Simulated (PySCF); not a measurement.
# NEVPT2(7,8)/SBKJC (core potential, Cartesian functions, 2 states averaged) run of ClGeH2O (SMILES [O][GeH2][Cl])

Aim: the excited states of ClGeH2O. 

Program for the calculation: PySCF 2.14.0.

### Step 1. The system as given

The species is ClGeH2O (5 atoms), typed as a doublet with charge 0. SMILES: `[O][GeH2][Cl]`. The coordinates come from a PBE0-D4/def2-TZVP relaxation.

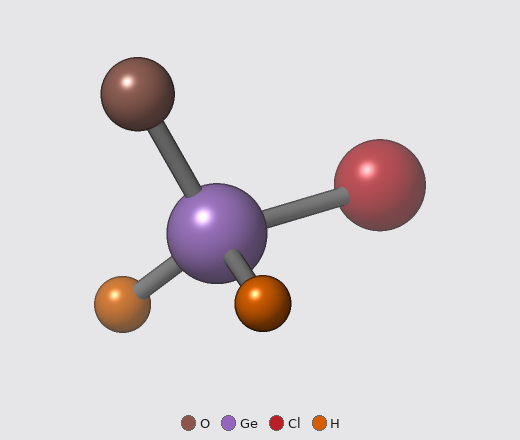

The structure, seen from a chosen angle (oxygen brown, germanium purple, chlorine red, hydrogen orange).

### Step 2. The vertical excitations at NEVPT2(7,8)/SBKJC (core potential, Cartesian functions, 2 states averaged)

The input, input.py:

```python
# [O][GeH2][Cl]
import numpy
from pyscf import gto, scf, mp, mcscf, mrpt

mol = gto.M(
    atom='''
O
Ge 1 1.78135
Cl 2 2.144259 1 110.75046
H 2 1.530798 1 106.47798 3 -117.40806
H 2 1.530832 4 116.71093 1 118.6805
''',
    charge=0,
    cart=True,
    basis='sbkjc',
    spin=1,
    verbose=3,
    ecp={'O': 'sbkjc', 'Ge': 'sbkjc', 'Cl': 'sbkjc'},
    max_memory=1860,
)

mf = mol.ROHF()
mf.level_shift = 0.5
mf.conv_tol = 1e-11
mf.max_cycle = 100
mf = mf.newton()
mf.kernel()

pt = mp.MP2(scf.addons.convert_to_uhf(mf)).run()
noons, natorbs = mcscf.addons.make_natural_orbitals(pt)
print('natural occupations', numpy.round(noons[:40], 4))
cas = mcscf.CASSCF(mf, 8, 7)
cas.fix_spin_(ss=0.75)
cas = cas.state_average_([1 / 2] * 2)
cas.kernel(natorbs)
ci2 = mcscf.CASCI(mf, cas.ncas, cas.nelecas)
ci2.fix_spin_(ss=0.75)
ci2.fcisolver.nroots = 2
ci2.kernel(cas.mo_coeff)
states = [ci2.e_tot[i] + mrpt.NEVPT(ci2, root=i).kernel() for i in range(2)]
energy = states[0]
print('E(%s) = %.9f' % ('NEVPT2', energy))

roots = (numpy.array(states[1:]) - states[0]) * 27.211386
print('state  energy (Eh)  excitation (eV)')
for i, e in enumerate(states):
    print('%3d %16.8f %9.4f' % (i, e, (e - states[0]) * 27.211386))
```

Started as:

```sh
$ OMP_NUM_THREADS=1 python input.py
```

The log of the run:

```text
converged SCF energy = -35.1793607694802
E(UMP2) = -35.32912197857  E_corr = -0.149761209089828
E(SCS-UMP2) = -35.3316542107982  E_corr = -0.152293441318005
natural occupations [1.9971e+00 1.9937e+00 1.9911e+00 1.9904e+00 1.9892e+00 1.9839e+00
 1.9826e+00 1.9777e+00 1.9701e+00 9.9380e-01 3.2900e-02 2.4100e-02
 1.6400e-02 1.3100e-02 9.2000e-03 8.0000e-03 7.6000e-03 5.4000e-03
 5.2000e-03 3.0000e-03 1.8000e-03 1.4000e-03 1.0000e-03 5.0000e-04
 4.0000e-04 4.0000e-04 2.0000e-04 1.0000e-04]
CASSCF energy = -35.2510317254641
CASCI E = -35.2510317254641  E(CI) = -12.8886749235014  S^2 = 0.7500000
CASCI state-averaged energy = -35.2510317254641
CASCI energy for each state
  State 0 weight 0.5  E = -35.2534960517786 S^2 = 0.7500000
  State 1 weight 0.5  E = -35.2485673991497 S^2 = 0.7500000

WARN: Mulitple states found in CASCI solver. First state is used to compute the Fock matrix and natural orbitals in active space.

CASCI state   0  E = -35.2534960512329  E(CI) = -12.8911392492701  S^2 = 0.7500000
CASCI state   1  E = -35.2485674017752  E(CI) = -12.8862105998124  S^2 = 0.7500000
Sr    (-1)',   E = -0.00148943795069
Si    (+1)',   E = -0.00204874597615
Sijrs (0)  ,   E = -0.03005599378453
Sijr  (+1) ,   E = -0.00585879989804
Srsi  (-1) ,   E = -0.00659309780895
Srs   (-2) ,   E = -0.00126190621006
Sij   (+2) ,   E = -0.00358876911136
Sir   (0)' ,   E = -0.02763497793360
Nevpt2 Energy = -0.078531728673371
Sr    (-1)',   E = -0.00144797279286
Si    (+1)',   E = -0.00169542636112
Sijrs (0)  ,   E = -0.03001073847077
Sijr  (+1) ,   E = -0.00553424948334
Srsi  (-1) ,   E = -0.00686085357749
Srs   (-2) ,   E = -0.00134112498266
Sij   (+2) ,   E = -0.00359837570322
Sir   (0)' ,   E = -0.02746282652406
Nevpt2 Energy = -0.077951567895532
E(NEVPT2) = -35.332027780
state  energy (Eh)  excitation (eV)
  0     -35.33202778    0.0000
  1     -35.32651897    0.1499
```

Run time: 6.9 s. Hardware: 1 thread of Arm Neoverse V1, shared host; peak memory 0.13 GiB.

### Step 3. Results

At NEVPT2(7,8)/SBKJC (core potential, Cartesian functions, 2 states averaged):

| quantity | value |
| --- | --- |
| energy of the lowest of 2 roots | -35.33203 Eh |
| dipole moment (Hartree–Fock density) | 3.49 D |
| lowest excitation energy within this active space | 0.15 eV |
